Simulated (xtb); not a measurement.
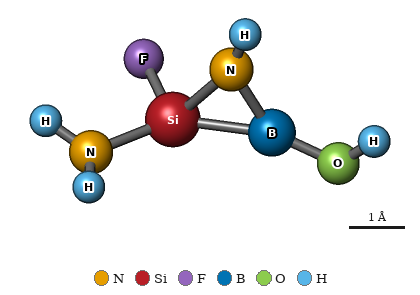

**Figure 1.** The structure as given in the input (ball-and-stick view, seen at a tilt). Bond lengths as drawn: B–N 1.54 Å, B–O 1.34 Å, B–Si 1.89 Å, F–Si 1.63 Å, H–N 0.91 to 1.01 Å, H–O 0.96 Å and N–Si 1.71 to 1.83 Å.

**BSiN2H4OF: geometry relaxation (part 1 of 3)**

BSiN2H4OF, SMILES N[Si]1(F)NB1O, computed with GFN2-xTB (xtb 6.7.1).

What the program printed
```
* xtb version 6.7.1
   ID    Z sym.   atoms
    1    7 N      1, 4
    2   14 Si     2
    3    9 F      3
    4    5 B      5
    5    8 O      6
    6    1 H      7-10

           -------------------------------------------------
          |                Calculation Setup                |
           -------------------------------------------------

          program call               : xtb --opt tight --json --norestart --chrg 0 --uhf 0 --gfn 2 -- coord
          coordinate file            : coord
          omp threads                :                     1

           -------------------------------------------------
          |                 G F N 2 - x T B                 |
           -------------------------------------------------

      * Hamiltonian:
        H0-scaling (s, p, d)           1.850000    2.230000    2.230000
        zeta-weighting                 0.500000
      * Dispersion:
        s8                             2.700000
        a1                             0.520000
        a2                             5.000000
        s9                             5.000000
      * Repulsion:
        kExp                           1.500000    1.000000
        rExp                           1.000000
      * Coulomb:
        alpha                          2.000000
        third order                    shell-resolved
        anisotropic                    true
        a3                             3.000000
        a5                             4.000000
        cn-shift                       1.200000
        cn-exp                         4.000000
        max-rad                        5.000000

          ...................................................
          :                      SETUP                      :
          :.................................................:
          :  # basis functions                  34          :
          :  # atomic orbitals                  33          :
          :  # shells                           17          :
          :  # electrons                        34          :
          :  max. iterations                   250          :
          :  Hamiltonian                  GFN2-xTB          :
          :  restarted?                      false          :
          :  GBSA solvation                  false          :
          :  PC potential                    false          :
          :  electronic temp.          300.0000000     K    :
          :  accuracy                    1.0000000          :
          :  -> integral cutoff          0.2500000E+02      :
          :  -> integral neglect         0.1000000E-07      :
          :  -> SCF convergence          0.1000000E-05 Eh   :
          :  -> wf. convergence          0.1000000E-03 e    :
          :  Broyden damping             0.4000000          :
          :  net charge                          0          :
          :  unpaired electrons                  0          :
          ...................................................

 iter      E             dE          RMSdq      gap      omega  full diag
   1    -19.8003190 -0.198003E+02  0.808E+00    4.28       0.0  T
   2    -19.8413541 -0.410351E-01  0.547E+00    3.81       1.0  T
   3    -19.8080470  0.333071E-01  0.307E+00    4.60       1.0  T
   4    -19.8860801 -0.780331E-01  0.111E+00    4.33       1.0  T
   5    -19.8939815 -0.790137E-02  0.425E-01    4.44       1.0  T
   6    -19.8940498 -0.683097E-04  0.259E-01    4.44       1.0  T
   7    -19.8941513 -0.101523E-03  0.757E-02    4.44       1.0  T
   8    -19.8941924 -0.410716E-04  0.389E-02    4.43       1.0  T
   9    -19.8941958 -0.344726E-05  0.123E-02    4.43       2.6  T
  10    -19.8941959 -0.937319E-07  0.488E-03    4.43       6.5  T
  11    -19.8941960 -0.492916E-07  0.238E-03    4.43      13.3  T
  12    -19.8941960 -0.254633E-07  0.141E-03    4.43      22.5  T
  13    -19.8941960 -0.169467E-07  0.587E-04    4.43      53.9  T
  14    -19.8941960 -0.278500E-08  0.112E-04    4.43     282.3  T

   *** convergence criteria satisfied after 14 iterations ***

         #    Occupation            Energy/Eh            Energy/eV
      -------------------------------------------------------------
         1        2.0000           -0.8160387             -22.2055
       ...           ...                  ...                  ...
        11        2.0000           -0.4830481             -13.1444
        12        2.0000           -0.4785396             -13.0217
        13        2.0000           -0.4618611             -12.5679
        14        2.0000           -0.4031100             -10.9692
        15        2.0000           -0.3843615             -10.4590
        16        2.0000           -0.3687913             -10.0353
        17        2.0000           -0.3569746              -9.7138 (HOMO)
        18                         -0.1940020              -5.2791 (LUMO)
        19                         -0.1730481              -4.7089
        20                         -0.0817289              -2.2240
        21                         -0.0493605              -1.3432
        22                         -0.0190877              -0.5194
       ...                                ...                  ...
        33                          1.0424920              28.3677
      -------------------------------------------------------------
                  HL-Gap            0.1629726 Eh            4.4347 eV
             Fermi-level           -0.2754883 Eh           -7.4964 eV

 SCC (total)                   0 d,  0 h,  0 min,  0.006 sec
 SCC setup                      ...        0 min,  0.000 sec (  1.306%)
 Dispersion                     ...        0 min,  0.000 sec (  0.655%)
 classical contributions        ...        0 min,  0.000 sec (  0.252%)
 integral evaluation            ...        0 min,  0.001 sec ( 14.128%)
 iterations                     ...        0 min,  0.003 sec ( 53.661%)
 molecular gradient             ...        0 min,  0.002 sec ( 27.885%)
 printout                       ...        0 min,  0.000 sec (  1.990%)

         :::::::::::::::::::::::::::::::::::::::::::::::::::::
         ::                     SUMMARY                     ::
         :::::::::::::::::::::::::::::::::::::::::::::::::::::
         :: total energy             -19.722728850370 Eh    ::
         :: gradient norm              0.223580501793 Eh/a0 ::
         :: HOMO-LUMO gap              4.434709754828 eV    ::
         ::.................................................::
         :: SCC energy               -19.894191380708 Eh    ::
         :: -> isotropic ES            0.097118763608 Eh    ::
         :: -> anisotropic ES          0.003010905388 Eh    ::
         :: -> anisotropic XC          0.000168148684 Eh    ::
         :: -> dispersion             -0.005299056531 Eh    ::
         :: repulsion energy           0.171462530338 Eh    ::
         :: add. restraining           0.000000000000 Eh    ::
         :: total charge              -0.000000000000 e     ::
         :::::::::::::::::::::::::::::::::::::::::::::::::::::

      -----------------------------------------------------------
     |                   =====================                   |
     |                        A N C O P T                        |
     |                   =====================                   |
     |               Approximate Normal Coordinate               |
     |                Rational Function Optimizer                |
      -----------------------------------------------------------
      -----------------------------------------------------------
     |                   =====================                   |
     |                        A N C O P T                        |
     |                   =====================                   |
     |               Approximate Normal Coordinate               |
     |                Rational Function Optimizer                |
      -----------------------------------------------------------

          ...................................................
          :                      SETUP                      :
          :.................................................:
          :   optimization level             tight          :
          :   max. optcycles                   200          :
          :   ANC micro-cycles                  20          :
          :   degrees of freedom                24          :
          :.................................................:
          :   RF solver                   davidson          :
          :   write xtbopt.log                true          :
          :   linear?                        false          :
          :   energy convergence         0.1000000E-05 Eh   :
          :   grad. convergence          0.8000000E-03 Eh/α :
          :   maxmium RF displ.          1.0000000          :
          :   Hlow (freq-cutoff)         0.1000000E-01      :
          :   Hmax (freq-cutoff)         5.0000000          :
          :   S6 in model hess.         20.0000000          :
          ...................................................

generating ANC from exact Hessian ...
Using Lindh-Hessian (1995)
 Shifting diagonal of input Hessian by    7.4552142414262071E-003
 Lowest  eigenvalues of input Hessian
    0.000000    0.000000    0.000000    0.000000    0.000000    0.000000
    0.010000    0.015948    0.025265    0.032364    0.038606    0.047679
    0.056931    0.087832    0.107794    0.154562    0.188736    0.209120
 Highest eigenvalues
    1.264895    1.403641    1.630867    1.680497    1.732955    2.028462

........................................................................
.............................. CYCLE    1 ..............................
........................................................................

 iter      E             dE          RMSdq      gap      omega  full diag
   1    -19.8941960 -0.198942E+02  0.398E-05    4.43       0.0  T
   2    -19.8941960 -0.703437E-12  0.258E-05    4.43    1227.0  T
   3    -19.8941960 -0.524736E-11  0.161E-05    4.43    1958.9  T
     SCC iter.                  ...        0 min,  0.001 sec
     gradient                   ...        0 min,  0.002 sec
 * total energy  :   -19.7227289 Eh     change       -0.8948575E-10 Eh
   gradient norm :     0.2235819 Eh/α   predicted     0.0000000E+00 (-100.00%)
   displ. norm   :     0.1640245 α      lambda       -0.2922076E-01
   maximum displ.:     0.0769557 α      in ANC's #24, #23, #6, ...

........................................................................
.............................. CYCLE    2 ..............................
........................................................................

 iter      E             dE          RMSdq      gap      omega  full diag
   1    -19.8985882 -0.198986E+02  0.510E-01    4.66       0.0  T
   2    -19.8990215 -0.433325E-03  0.359E-01    4.66       1.0  T
   3    -19.8990765 -0.549671E-04  0.215E-01    4.66       1.0  T
   4    -19.8990495  0.269596E-04  0.924E-02    4.67       1.0  T
   5    -19.8990915 -0.419859E-04  0.301E-02    4.67       1.1  T
   6    -19.8990901  0.137850E-05  0.252E-02    4.67       1.3  T
   7    -19.8990929 -0.279657E-05  0.793E-03    4.67       4.0  T
   8    -19.8990929 -0.127698E-07  0.320E-03    4.67       9.9  T
   9    -19.8990929 -0.163945E-07  0.785E-04    4.67      40.3  T
  10    -19.8990929 -0.841698E-09  0.137E-04    4.67     230.8  T
     SCC iter.                  ...        0 min,  0.002 sec
     gradient                   ...        0 min,  0.002 sec
 * total energy  :   -19.7408124 Eh     change       -0.1808360E-01 Eh
   gradient norm :     0.0657357 Eh/α   predicted    -0.1500346E-01 ( -17.03%)
   displ. norm   :     0.1193419 α      lambda       -0.5625201E-02
   maximum displ.:     0.0539387 α      in ANC's #17, #6, #24, ...

........................................................................
.............................. CYCLE    3 ..............................
........................................................................

 iter      E             dE          RMSdq      gap      omega  full diag
   1    -19.9076508 -0.199077E+02  0.456E-01    4.82       0.0  T
   2    -19.9079886 -0.337763E-03  0.372E-01    4.82       1.0  T
   3    -19.9080457 -0.570948E-04  0.231E-01    4.83       1.0  T
   4    -19.9079514  0.942757E-04  0.121E-01    4.82       1.0  T
   5    -19.9080591 -0.107657E-03  0.339E-02    4.83       1.0  T
   6    -19.9080597 -0.638253E-06  0.218E-02    4.83       1.4  T
   7    -19.9080608 -0.112679E-05  0.643E-03    4.83       4.9  T
   8    -19.9080608 -0.235737E-08  0.239E-03    4.83      13.2  T
   9    -19.9080608 -0.828307E-08  0.765E-04    4.83      41.3  T
  10    -19.9080608 -0.339394E-09  0.175E-04    4.83     180.5  T
     SCC iter.                  ...        0 min,  0.002 sec
     gradient                   ...        0 min,  0.002 sec
 * total energy  :   -19.7435351 Eh     change       -0.2722670E-02 Eh
   gradient norm :     0.0094836 Eh/α   predicted    -0.2852660E-02 (   4.77%)
   displ. norm   :     0.0427298 α      lambda       -0.2426778E-03
   maximum displ.:     0.0238792 α      in ANC's #7, #6, #13, ...

........................................................................
.............................. CYCLE    4 ..............................
........................................................................
```

The xtb run behind this (10 atoms in its input) took 0.08 s on one thread of Intel Xeon Platinum 8488C (Sapphire Rapids). The command was `xtb --opt tight --json --norestart --chrg 0 --uhf 0 --gfn 2 -- coord | tee coord.out`. The host was shared with other jobs, which can slow a run.
